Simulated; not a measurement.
## Molecular dynamics of C3H6OSi (part 1 of 4)

The run: molecular dynamics of C3H6OSi. Method and program: RKS B3LYP-D4/6-31G.

It belongs to a series of runs on one base structure; here: dynamics from the highest image of the converged band. Figures and captions count atoms from 1; the log counts them from 0 in places.

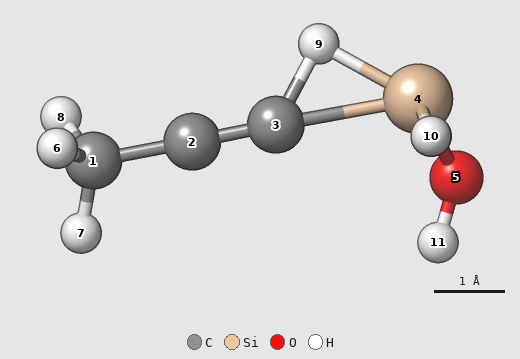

**Figure 1.** The input geometry (ball-and-stick view, seen at a tilt; atoms are numbered from 1 in the order of the input). Bond lengths as drawn: C–C 1.23 to 1.46 Å, C–H 1.10 to 1.36 Å, C–Si 2.08 Å, H–O 0.97 Å, H–Si 1.52 to 1.66 Å and O–Si 1.74 Å.

### Input
```yaml
crystal:
  periodic: [false, false, false]
  atoms:
    - { symbol: C, position_ang: [-0.34041, -1.694687, 1.61363] }
    - { symbol: C, position_ang: [-0.01879, -0.559742, 0.76128] }
    - { symbol: C, position_ang: [0.260156, 0.410862, 0.051909] }
    - { symbol: Si, position_ang: [0.509885, 2.042751, -1.218881] }
    - { symbol: O, position_ang: [-0.521022, 1.629405, -2.559742] }
    - { symbol: H, position_ang: [0.502369, -1.962324, 2.261443] }
    - { symbol: H, position_ang: [-0.591253, -2.577853, 1.012501] }
    - { symbol: H, position_ang: [-1.205207, -1.481549, 2.255147] }
    - { symbol: H, position_ang: [-0.017031, 1.711465, 0.31496] }
    - { symbol: H, position_ang: [1.955218, 1.67574, -1.496987] }
    - { symbol: H, position_ang: [-0.468516, 0.748729, -2.974661] }
basis:
  gaussian: { orbitals: "6-31G" }
hamiltonian:
  xc: b3lyp
  dispersion: d4
md:
  timestep: 0.5
  n_steps: 200
  ensemble: nve
  temperature: 100.0
  initial_velocities: maxwell_boltzmann
  seed: 3982
```

Run as:
```bash
dft run input.yaml --threads 1 --pin off --max-ram 2048MiB --backend cpu --events-out ev --progress --plain --runs-dir out
```

### The program's output
```
Engine: dft, aarch64-unknown-linux-gnu
Functional definition: B3LYP
  parameter a0 = 0.2
  parameter ax = 0.72
  parameter ac = 0.81
  exchange = (1 - a0 - ax)*slater_x + ax*b88_x + a0*exact_x
  correlation = (1 - ac)*vwn_rpa_c + ac*lyp_c
850 factors; integrals over basis functions are off by at most 2.3e-4 eV
mean field evaluation 1: about -13118.6589 eV, gradient 6.3e1 eV
mean field evaluation 2: about -13102.6731 eV, gradient 1.0e2 eV
mean field evaluation 4: about -13127.2384 eV, gradient 7.7e0 eV
mean field evaluation 8: about -13127.4334 eV, gradient 3.7e-1 eV
mean field evaluation 16: about -13127.4338 eV, gradient 5.9e-5 eV
mean field -13127.43383452 eV, -482.4242953243 hartree, gradient 5.9e-5 eV, S^2 0.000000; 0 other end points of the search recorded, 0 dependent functions left out
the calculation of the forces begins
reference -13127.43408165 eV, -482.4243044064 hartree; 23, 23 occupied and 38, 38 virtual orbitals, 850 factors
md step     0: t =     0.00 fs  T =   100.0 K  F+E_penalty+E_count = -13127.74909336 eV  E_kin = 0.116334 eV  conserved = -13127.63275936 eV  (27 SCF iters)
these checks for a lower state are left out or cut short: starts, cluster_reference, orbital_swaps, neighbouring_geometries, increment
850 factors; integrals over basis functions are off by at most 2.3e-4 eV
mean field -13127.43086535 eV, -482.4241862092 hartree, gradient 1.1e-5 eV, S^2 0.000000; 0 other end points of the search recorded, 0 dependent functions left out
the calculation of the forces begins
reference -13127.43111242 eV, -482.4241952892 hartree; 23, 23 occupied and 38, 38 virtual orbitals, 850 factors
md step     1: t =     0.50 fs  T =    97.6 K  F+E_penalty+E_count = -13127.74620782 eV  E_kin = 0.113502 eV  conserved = -13127.63270544 eV  (28 SCF iters)
[... from here on the SCF iterations and repeated set-up lines of each step are left out, up to the last step ...]
md step     2: t =     1.00 fs  T =    91.1 K  F+E_penalty+E_count = -13127.73849362 eV  E_kin = 0.105958 eV  conserved = -13127.63253593 eV  (28 SCF iters)
md step     3: t =     1.50 fs  T =    82.8 K  F+E_penalty+E_count = -13127.72862149 eV  E_kin = 0.096300 eV  conserved = -13127.63232137 eV  (26 SCF iters)
md step     4: t =     2.00 fs  T =    75.4 K  F+E_penalty+E_count = -13127.71992611 eV  E_kin = 0.087763 eV  conserved = -13127.63216331 eV  (27 SCF iters)
md step     5: t =     2.50 fs  T =    71.1 K  F+E_penalty+E_count = -13127.71485644 eV  E_kin = 0.082722 eV  conserved = -13127.63213438 eV  (27 SCF iters)
md step     6: t =     3.00 fs  T =    70.2 K  F+E_penalty+E_count = -13127.71387967 eV  E_kin = 0.081649 eV  conserved = -13127.63223073 eV  (26 SCF iters)
md step     7: t =     3.50 fs  T =    71.5 K  F+E_penalty+E_count = -13127.71552885 eV  E_kin = 0.083149 eV  conserved = -13127.63238003 eV  (27 SCF iters)
md step     8: t =     4.00 fs  T =    73.1 K  F+E_penalty+E_count = -13127.71748179 eV  E_kin = 0.084986 eV  conserved = -13127.63249614 eV  (29 SCF iters)
md step     9: t =     4.50 fs  T =    73.4 K  F+E_penalty+E_count = -13127.71788477 eV  E_kin = 0.085356 eV  conserved = -13127.63252849 eV  (28 SCF iters)
md step    10: t =     5.00 fs  T =    71.9 K  F+E_penalty+E_count = -13127.71616133 eV  E_kin = 0.083685 eV  conserved = -13127.63247665 eV  (28 SCF iters)
md step    11: t =     5.50 fs  T =    69.4 K  F+E_penalty+E_count = -13127.71305830 eV  E_kin = 0.080684 eV  conserved = -13127.63237437 eV  (27 SCF iters)
md step    12: t =     6.00 fs  T =    66.9 K  F+E_penalty+E_count = -13127.71014390 eV  E_kin = 0.077878 eV  conserved = -13127.63226601 eV  (28 SCF iters)
md step    13: t =     6.50 fs  T =    66.1 K  F+E_penalty+E_count = -13127.70911017 eV  E_kin = 0.076919 eV  conserved = -13127.63219074 eV  (26 SCF iters)
md step    14: t =     7.00 fs  T =    67.9 K  F+E_penalty+E_count = -13127.71114104 eV  E_kin = 0.078966 eV  conserved = -13127.63217496 eV  (26 SCF iters)
md step    15: t =     7.50 fs  T =    72.4 K  F+E_penalty+E_count = -13127.71648797 eV  E_kin = 0.084261 eV  conserved = -13127.63222696 eV  (27 SCF iters)
md step    16: t =     8.00 fs  T =    79.1 K  F+E_penalty+E_count = -13127.72434088 eV  E_kin = 0.092008 eV  conserved = -13127.63233323 eV  (28 SCF iters)
md step    17: t =     8.50 fs  T =    86.5 K  F+E_penalty+E_count = -13127.73305911 eV  E_kin = 0.100603 eV  conserved = -13127.63245646 eV  (26 SCF iters)
md step    18: t =     9.00 fs  T =    93.0 K  F+E_penalty+E_count = -13127.74077250 eV  E_kin = 0.108229 eV  conserved = -13127.63254337 eV  (34 SCF iters)
md step    19: t =     9.50 fs  T =    97.7 K  F+E_penalty+E_count = -13127.74621034 eV  E_kin = 0.113663 eV  conserved = -13127.63254694 eV  (29 SCF iters)
md step    20: t =    10.00 fs  T =   100.5 K  F+E_penalty+E_count = -13127.74940631 eV  E_kin = 0.116950 eV  conserved = -13127.63245677 eV  (33 SCF iters)
md step    21: t =    10.50 fs  T =   102.7 K  F+E_penalty+E_count = -13127.75182389 eV  E_kin = 0.119507 eV  conserved = -13127.63231691 eV  (28 SCF iters)
md step    22: t =    11.00 fs  T =   106.1 K  F+E_penalty+E_count = -13127.75566013 eV  E_kin = 0.123452 eV  conserved = -13127.63220809 eV  (28 SCF iters)
md step    23: t =    11.50 fs  T =   112.1 K  F+E_penalty+E_count = -13127.76262504 eV  E_kin = 0.130430 eV  conserved = -13127.63219466 eV  (28 SCF iters)
md step    24: t =    12.00 fs  T =   120.9 K  F+E_penalty+E_count = -13127.77297724 eV  E_kin = 0.140698 eV  conserved = -13127.63227883 eV  (28 SCF iters)
md step    25: t =    12.50 fs  T =   131.6 K  F+E_penalty+E_count = -13127.78548223 eV  E_kin = 0.153078 eV  conserved = -13127.63240375 eV  (28 SCF iters)
md step    26: t =    13.00 fs  T =   142.5 K  F+E_penalty+E_count = -13127.79825631 eV  E_kin = 0.165757 eV  conserved = -13127.63249969 eV  (33 SCF iters)
md step    27: t =    13.50 fs  T =   152.4 K  F+E_penalty+E_count = -13127.80982688 eV  E_kin = 0.177298 eV  conserved = -13127.63252864 eV  (33 SCF iters)
md step    28: t =    14.00 fs  T =   161.0 K  F+E_penalty+E_count = -13127.81973786 eV  E_kin = 0.187242 eV  conserved = -13127.63249595 eV  (34 SCF iters)
md step    29: t =    14.50 fs  T =   168.5 K  F+E_penalty+E_count = -13127.82850124 eV  E_kin = 0.196068 eV  conserved = -13127.63243296 eV  (34 SCF iters)
md step    30: t =    15.00 fs  T =   176.0 K  F+E_penalty+E_count = -13127.83713010 eV  E_kin = 0.204756 eV  conserved = -13127.63237410 eV  (34 SCF iters)
md step    31: t =    15.50 fs  T =   184.2 K  F+E_penalty+E_count = -13127.84659771 eV  E_kin = 0.214255 eV  conserved = -13127.63234272 eV  (28 SCF iters)
md step    32: t =    16.00 fs  T =   193.5 K  F+E_penalty+E_count = -13127.85745118 eV  E_kin = 0.225103 eV  conserved = -13127.63234844 eV  (28 SCF iters)
md step    33: t =    16.50 fs  T =   203.9 K  F+E_penalty+E_count = -13127.86964766 eV  E_kin = 0.237260 eV  conserved = -13127.63238800 eV  (27 SCF iters)
md step    34: t =    17.00 fs  T =   215.0 K  F+E_penalty+E_count = -13127.88260293 eV  E_kin = 0.250156 eV  conserved = -13127.63244707 eV  (32 SCF iters)
md step    35: t =    17.50 fs  T =   226.0 K  F+E_penalty+E_count = -13127.89542664 eV  E_kin = 0.262924 eV  conserved = -13127.63250222 eV  (34 SCF iters)
md step    36: t =    18.00 fs  T =   236.2 K  F+E_penalty+E_count = -13127.90731488 eV  E_kin = 0.274791 eV  conserved = -13127.63252385 eV  (34 SCF iters, 3 dispersion substeps)
md step    37: t =    18.50 fs  T =   245.4 K  F+E_penalty+E_count = -13127.91802674 eV  E_kin = 0.285540 eV  conserved = -13127.63248635 eV  (34 SCF iters, 3 dispersion substeps)
md step    38: t =    19.00 fs  T =   254.3 K  F+E_penalty+E_count = -13127.92824352 eV  E_kin = 0.295852 eV  conserved = -13127.63239107 eV  (29 SCF iters, 3 dispersion substeps)
md step    39: t =    19.50 fs  T =   264.1 K  F+E_penalty+E_count = -13127.93951350 eV  E_kin = 0.307234 eV  conserved = -13127.63227929 eV  (28 SCF iters, 3 dispersion substeps)
md step    40: t =    20.00 fs  T =   276.3 K  F+E_penalty+E_count = -13127.95359677 eV  E_kin = 0.321378 eV  conserved = -13127.63221831 eV  (27 SCF iters, 3 dispersion substeps)
md step    41: t =    20.50 fs  T =   291.6 K  F+E_penalty+E_count = -13127.97143568 eV  E_kin = 0.339176 eV  conserved = -13127.63225919 eV  (28 SCF iters, 3 dispersion substeps)
md step    42: t =    21.00 fs  T =   309.5 K  F+E_penalty+E_count = -13127.99240524 eV  E_kin = 0.360014 eV  conserved = -13127.63239162 eV  (27 SCF iters, 3 dispersion substeps)
md step    43: t =    21.50 fs  T =   328.3 K  F+E_penalty+E_count = -13128.01447540 eV  E_kin = 0.381930 eV  conserved = -13127.63254572 eV  (27 SCF iters, 3 dispersion substeps)
md step    44: t =    22.00 fs  T =   346.1 K  F+E_penalty+E_count = -13128.03526602 eV  E_kin = 0.402627 eV  conserved = -13127.63263877 eV  (33 SCF iters, 3 dispersion substeps)
md step    45: t =    22.50 fs  T =   361.6 K  F+E_penalty+E_count = -13128.05330488 eV  E_kin = 0.420677 eV  conserved = -13127.63262805 eV  (33 SCF iters, 3 dispersion substeps)
md step    46: t =    23.00 fs  T =   374.9 K  F+E_penalty+E_count = -13128.06870814 eV  E_kin = 0.436181 eV  conserved = -13127.63252696 eV  (33 SCF iters, 3 dispersion substeps)
md step    47: t =    23.50 fs  T =   387.3 K  F+E_penalty+E_count = -13128.08300150 eV  E_kin = 0.450613 eV  conserved = -13127.63238859 eV  (33 SCF iters, 3 dispersion substeps)
md step    48: t =    24.00 fs  T =   400.6 K  F+E_penalty+E_count = -13128.09832442 eV  E_kin = 0.466051 eV  conserved = -13127.63227322 eV  (27 SCF iters, 3 dispersion substeps)
md step    49: t =    24.50 fs  T =   416.3 K  F+E_penalty+E_count = -13128.11648755 eV  E_kin = 0.484262 eV  conserved = -13127.63222571 eV  (27 SCF iters, 3 dispersion substeps)
md step    50: t =    25.00 fs  T =   434.9 K  F+E_penalty+E_count = -13128.13825808 eV  E_kin = 0.505994 eV  conserved = -13127.63226377 eV  (28 SCF iters, 3 dispersion substeps)
md step    51: t =    25.50 fs  T =   456.2 K  F+E_penalty+E_count = -13128.16306728 eV  E_kin = 0.530691 eV  conserved = -13127.63237613 eV  (32 SCF iters, 3 dispersion substeps)
md step    52: t =    26.00 fs  T =   478.5 K  F+E_penalty+E_count = -13128.18918098 eV  E_kin = 0.556654 eV  conserved = -13127.63252731 eV  (33 SCF iters, 3 dispersion substeps)
md step    53: t =    26.50 fs  T =   500.0 K  F+E_penalty+E_count = -13128.21427563 eV  E_kin = 0.581613 eV  conserved = -13127.63266288 eV  (32 SCF iters, 3 dispersion substeps)
md step    54: t =    27.00 fs  T =   518.8 K  F+E_penalty+E_count = -13128.23629924 eV  E_kin = 0.603574 eV  conserved = -13127.63272510 eV  (32 SCF iters, 3 dispersion substeps)
md step    55: t =    27.50 fs  T =   534.4 K  F+E_penalty+E_count = -13128.25437435 eV  E_kin = 0.621700 eV  conserved = -13127.63267480 eV  (33 SCF iters, 3 dispersion substeps)
md step    56: t =    28.00 fs  T =   547.4 K  F+E_penalty+E_count = -13128.26937571 eV  E_kin = 0.636856 eV  conserved = -13127.63251952 eV  (32 SCF iters, 3 dispersion substeps)
md step    57: t =    28.50 fs  T =   560.0 K  F+E_penalty+E_count = -13128.28376437 eV  E_kin = 0.651436 eV  conserved = -13127.63232820 eV  (32 SCF iters, 3 dispersion substeps)
md step    58: t =    29.00 fs  T =   574.5 K  F+E_penalty+E_count = -13128.30050186 eV  E_kin = 0.668296 eV  conserved = -13127.63220608 eV  (28 SCF iters, 3 dispersion substeps)
md step    59: t =    29.50 fs  T =   592.4 K  F+E_penalty+E_count = -13128.32145078 eV  E_kin = 0.689220 eV  conserved = -13127.63223126 eV  (32 SCF iters, 3 dispersion substeps)
md step    60: t =    30.00 fs  T =   613.6 K  F+E_penalty+E_count = -13128.34620647 eV  E_kin = 0.713809 eV  conserved = -13127.63239781 eV  (32 SCF iters, 3 dispersion substeps)
md step    61: t =    30.50 fs  T =   635.7 K  F+E_penalty+E_count = -13128.37219249 eV  E_kin = 0.739575 eV  conserved = -13127.63261721 eV  (33 SCF iters, 3 dispersion substeps)
md step    62: t =    31.00 fs  T =   656.1 K  F+E_penalty+E_count = -13128.39600040 eV  E_kin = 0.763224 eV  conserved = -13127.63277676 eV  (32 SCF iters, 3 dispersion substeps)
md step    63: t =    31.50 fs  T =   672.5 K  F+E_penalty+E_count = -13128.41510302 eV  E_kin = 0.782296 eV  conserved = -13127.63280751 eV  (32 SCF iters, 3 dispersion substeps)
md step    64: t =    32.00 fs  T =   684.4 K  F+E_penalty+E_count = -13128.42894694 eV  E_kin = 0.796239 eV  conserved = -13127.63270838 eV  (32 SCF iters, 3 dispersion substeps)
md step    65: t =    32.50 fs  T =   693.2 K  F+E_penalty+E_count = -13128.43901056 eV  E_kin = 0.806480 eV  conserved = -13127.63253067 eV  (32 SCF iters, 3 dispersion substeps)
md step    66: t =    33.00 fs  T =   701.2 K  F+E_penalty+E_count = -13128.44803266 eV  E_kin = 0.815686 eV  conserved = -13127.63234657 eV  (32 SCF iters, 3 dispersion substeps)
md step    67: t =    33.50 fs  T =   710.6 K  F+E_penalty+E_count = -13128.45888908 eV  E_kin = 0.826668 eV  conserved = -13127.63222066 eV  (33 SCF iters, 3 dispersion substeps)
md step    68: t =    34.00 fs  T =   723.2 K  F+E_penalty+E_count = -13128.47355842 eV  E_kin = 0.841364 eV  conserved = -13127.63219405 eV  (31 SCF iters, 3 dispersion substeps)
md step    69: t =    34.50 fs  T =   739.4 K  F+E_penalty+E_count = -13128.49246085 eV  E_kin = 0.860185 eV  conserved = -13127.63227587 eV  (32 SCF iters, 3 dispersion substeps)
md step    70: t =    35.00 fs  T =   758.1 K  F+E_penalty+E_count = -13128.51432444 eV  E_kin = 0.881886 eV  conserved = -13127.63243795 eV  (32 SCF iters, 3 dispersion substeps)
md step    71: t =    35.50 fs  T =   777.1 K  F+E_penalty+E_count = -13128.53663694 eV  E_kin = 0.904017 eV  conserved = -13127.63262018 eV  (32 SCF iters, 3 dispersion substeps)
md step    72: t =    36.00 fs  T =   794.1 K  F+E_penalty+E_count = -13128.55659918 eV  E_kin = 0.923853 eV  conserved = -13127.63274641 eV  (32 SCF iters, 3 dispersion substeps)
md step    73: t =    36.50 fs  T =   807.6 K  F+E_penalty+E_count = -13128.57230880 eV  E_kin = 0.939553 eV  conserved = -13127.63275530 eV  (32 SCF iters, 3 dispersion substeps)
md step    74: t =    37.00 fs  T =   817.5 K  F+E_penalty+E_count = -13128.58368514 eV  E_kin = 0.951048 eV  conserved = -13127.63263724 eV  (32 SCF iters, 3 dispersion substeps)
md step    75: t =    37.50 fs  T =   825.3 K  F+E_penalty+E_count = -13128.59258501 eV  E_kin = 0.960133 eV  conserved = -13127.63245187 eV  (32 SCF iters, 3 dispersion substeps)
md step    76: t =    38.00 fs  T =   833.4 K  F+E_penalty+E_count = -13128.60187270 eV  E_kin = 0.969571 eV  conserved = -13127.63230198 eV  (29 SCF iters, 3 dispersion substeps)
md step    77: t =    38.50 fs  T =   843.8 K  F+E_penalty+E_count = -13128.61387035 eV  E_kin = 0.981604 eV  conserved = -13127.63226650 eV  (32 SCF iters, 3 dispersion substeps)
md step    78: t =    39.00 fs  T =   856.9 K  F+E_penalty+E_count = -13128.62916450 eV  E_kin = 0.996815 eV  conserved = -13127.63234928 eV  (32 SCF iters, 3 dispersion substeps)
md step    79: t =    39.50 fs  T =   871.7 K  F+E_penalty+E_count = -13128.64654169 eV  E_kin = 1.014059 eV  conserved = -13127.63248265 eV  (32 SCF iters, 3 dispersion substeps)
md step    80: t =    40.00 fs  T =   886.6 K  F+E_penalty+E_count = -13128.66398563 eV  E_kin = 1.031402 eV  conserved = -13127.63258395 eV  (32 SCF iters, 3 dispersion substeps)
md step    81: t =    40.50 fs  T =   900.3 K  F+E_penalty+E_count = -13128.67992991 eV  E_kin = 1.047323 eV  conserved = -13127.63260734 eV  (32 SCF iters, 3 dispersion substeps)
md step    82: t =    41.00 fs  T =   912.4 K  F+E_penalty+E_count = -13128.69398566 eV  E_kin = 1.061428 eV  conserved = -13127.63255723 eV  (32 SCF iters, 3 dispersion substeps)
md step    83: t =    41.50 fs  T =   923.6 K  F+E_penalty+E_count = -13128.70690927 eV  E_kin = 1.074439 eV  conserved = -13127.63247006 eV  (32 SCF iters, 3 dispersion substeps)
md step    84: t =    42.00 fs  T =   935.0 K  F+E_penalty+E_count = -13128.72005683 eV  E_kin = 1.087668 eV  conserved = -13127.63238890 eV  (32 SCF iters, 3 dispersion substeps)
md step    85: t =    42.50 fs  T =   947.6 K  F+E_penalty+E_count = -13128.73470415 eV  E_kin = 1.102357 eV  conserved = -13127.63234759 eV  (31 SCF iters, 3 dispersion substeps)
md step    86: t =    43.00 fs  T =   962.0 K  F+E_penalty+E_count = -13128.75149786 eV  E_kin = 1.119133 eV  conserved = -13127.63236442 eV  (32 SCF iters, 3 dispersion substeps)
md step    87: t =    43.50 fs  T =   978.0 K  F+E_penalty+E_count = -13128.77015809 eV  E_kin = 1.137719 eV  conserved = -13127.63243948 eV  (32 SCF iters, 3 dispersion substeps)
md step    88: t =    44.00 fs  T =   994.5 K  F+E_penalty+E_count = -13128.78947789 eV  E_kin = 1.156924 eV  conserved = -13127.63255411 eV  (32 SCF iters, 3 dispersion substeps)
md step    89: t =    44.50 fs  T =  1010.0 K  F+E_penalty+E_count = -13128.80763321 eV  E_kin = 1.174962 eV  conserved = -13127.63267159 eV  (33 SCF iters, 3 dispersion substeps)
md step    90: t =    45.00 fs  T =  1022.9 K  F+E_penalty+E_count = -13128.82277725 eV  E_kin = 1.190033 eV  conserved = -13127.63274446 eV  (33 SCF iters, 3 dispersion substeps)
md step    91: t =    45.50 fs  T =  1032.4 K  F+E_penalty+E_count = -13128.83378058 eV  E_kin = 1.201046 eV  conserved = -13127.63273429 eV  (33 SCF iters, 3 dispersion substeps)
md step    92: t =    46.00 fs  T =  1038.5 K  F+E_penalty+E_count = -13128.84080978 eV  E_kin = 1.208173 eV  conserved = -13127.63263690 eV  (33 SCF iters, 3 dispersion substeps)
md step    93: t =    46.50 fs  T =  1042.6 K  F+E_penalty+E_count = -13128.84536230 eV  E_kin = 1.212866 eV  conserved = -13127.63249669 eV  (33 SCF iters, 3 dispersion substeps)
md step    94: t =    47.00 fs  T =  1046.3 K  F+E_penalty+E_count = -13128.84956981 eV  E_kin = 1.217181 eV  conserved = -13127.63238852 eV  (28 SCF iters, 3 dispersion substeps)
md step    95: t =    47.50 fs  T =  1051.0 K  F+E_penalty+E_count = -13128.85506490 eV  E_kin = 1.222695 eV  conserved = -13127.63236973 eV  (33 SCF iters, 3 dispersion substeps)
md step    96: t =    48.00 fs  T =  1057.0 K  F+E_penalty+E_count = -13128.86211950 eV  E_kin = 1.229679 eV  conserved = -13127.63244050 eV  (33 SCF iters, 3 dispersion substeps)
md step    97: t =    48.50 fs  T =  1063.4 K  F+E_penalty+E_count = -13128.86963726 eV  E_kin = 1.237090 eV  conserved = -13127.63254733 eV  (33 SCF iters, 3 dispersion substeps)
md step    98: t =    49.00 fs  T =  1068.8 K  F+E_penalty+E_count = -13128.87595595 eV  E_kin = 1.243333 eV  conserved = -13127.63262315 eV  (33 SCF iters, 3 dispersion substeps)
md step    99: t =    49.50 fs  T =  1072.1 K  F+E_penalty+E_count = -13128.87987148 eV  E_kin = 1.247244 eV  conserved = -13127.63262739 eV  (33 SCF iters, 3 dispersion substeps)
md step   100: t =    50.00 fs  T =  1073.4 K  F+E_penalty+E_count = -13128.88127884 eV  E_kin = 1.248719 eV  conserved = -13127.63255965 eV  (33 SCF iters, 3 dispersion substeps)
md step   101: t =    50.50 fs  T =  1073.4 K  F+E_penalty+E_count = -13128.88119943 eV  E_kin = 1.248748 eV  conserved = -13127.63245094 eV  (34 SCF iters, 3 dispersion substeps)
md step   102: t =    51.00 fs  T =  1073.6 K  F+E_penalty+E_count = -13128.88131567 eV  E_kin = 1.248971 eV  conserved = -13127.63234442 eV  (33 SCF iters, 3 dispersion substeps)
md step   103: t =    51.50 fs  T =  1075.4 K  F+E_penalty+E_count = -13128.88328960 eV  E_kin = 1.251009 eV  conserved = -13127.63228021 eV  (33 SCF iters, 3 dispersion substeps)
md step   104: t =    52.00 fs  T =  1079.5 K  F+E_penalty+E_count = -13128.88812536 eV  E_kin = 1.255843 eV  conserved = -13127.63228265 eV  (26 SCF iters, 3 dispersion substeps)
```

Time and hardware: the B3LYP-D4/6-31G dynamics run behind this (11 atoms in its input) needed 9 min on one thread of Arm Neoverse V2, with a peak memory of 0.13 GiB. The host was shared, and the program was a development build.
